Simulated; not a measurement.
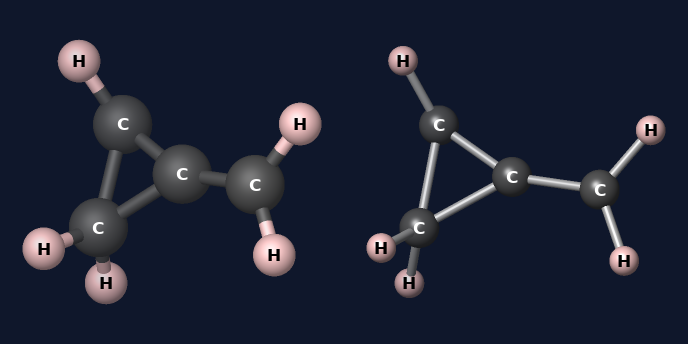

The same structure drawn twice, from different directions.

State: charge −1, singlet. Computed geometry: PBE-D4/def2-SVPD optimisation. No frequency run is at hand to confirm it as a minimum.

Question: Which formula does it have?

Answer: C₄H₅⁻, 9 atoms: 4 carbon and 5 hydrogen.

Question: Which point group does it belong to?

Answer: C1.

Question: Count the bonded pairs by element.

Answer: 5 C–H, 4 C–C. Sticks follow a distance rule.

Question: How many atoms are distinct by symmetry?

Answer: 9: 1 C, 1 C, 1 C, 1 C, 1 H, 1 H, 1 H, 1 H, 1 H.

Cost: the run behind this (9 atoms in its input) took 17 s on 2 threads of Arm Neoverse V2. The host was shared, so the time is rough. The program was a development build.
